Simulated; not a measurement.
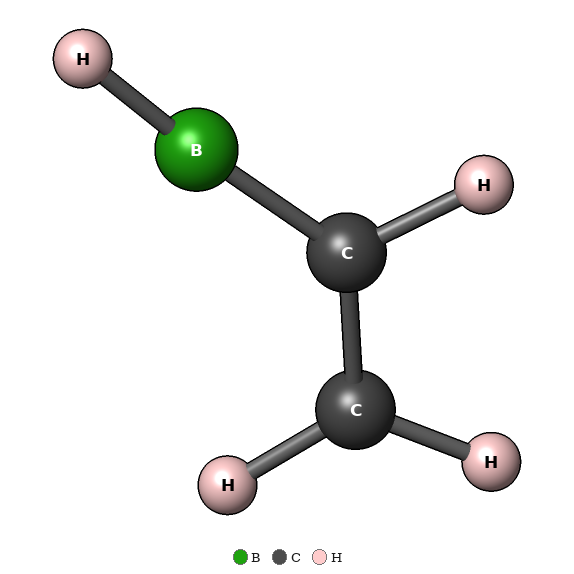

The species is neutral and a spin doublet. The computed structure is the end point of a PBE0-D4/def2-TZVP optimisation. No frequency run is at hand to confirm it as a minimum. Level of theory: UKS B3LYP-D4/def2-TZVPP.

Computed properties:

The species is C₂H₄B.
- ⟨S²⟩ of the determinant: 0.772
- dispersion correction: −14.4 kJ/mol

The B3LYP-D4/def2-TZVPP run behind this (7 atoms in its input) needed 2.3 s of wall time on 2 threads of Arm Neoverse V2. The host was shared, and the program was a development build.
